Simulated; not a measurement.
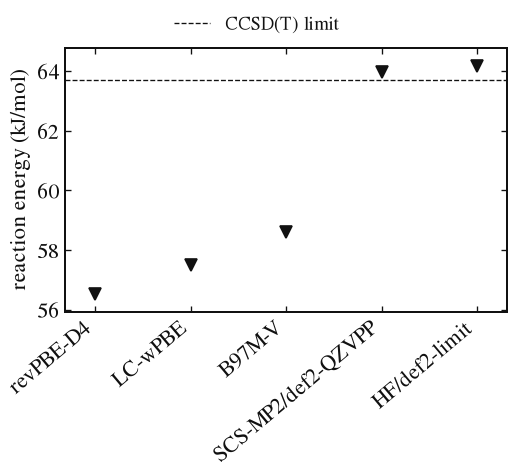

Electronic reaction energy of AlSiNH₆O ([OH][AlH][NH][SiH3]) + CH₇BGe (B[CH2][GeH3]) → CH₆AlBO (B[CH2][AlH][OH]) + GeSiNH₇ ([SiH3][NH][GeH3]) (SMILES in brackets) at several levels (functionals in def2-TZVPP unless a basis is named), isolated molecules at PBE0-D4 triple-zeta geometries, minima by their frequencies, no zero-point or thermal terms. The line is frozen-core CCSD(T) at the basis limit (MP2 extrapolated from triple and quadruple zeta, plus CCSD(T) less MP2 in a smaller set). No dispersion term is added to LC-wPBE. The distance of SCS-MP2/def2-QZVPP to the limit includes basis error.

Q: What do zero-point energy and temperature add?

A: Zero-point change −2.0 kJ/mol; at 298.15 K and 1 bar the CCSD(T) limit plus thermal terms gives an enthalpy of reaction of 62.3 and a free energy of 60.2 kJ/mol (harmonic PBE0-D4 modes, ideal gas).

Q: Give the values.

A:
| level | kJ/mol | less CCSD(T) limit |
| --- | --- | --- |
| revPBE-D4 | 56.5 | −7.2 |
| LC-wPBE | 57.5 | −6.2 |
| B97M-V | 58.6 | −5.1 |
| SCS-MP2/def2-QZVPP | 64.0 | 0.3 |
| HF/def2-limit | 64.2 | 0.5 |
| CCSD(T) limit | 63.7 | 0.0 |

Note: no scalar relativity up to krypton; outer-core shells are correlated without core-valence functions, which makes the correlated values less sure; one conformer of each flexible molecule.
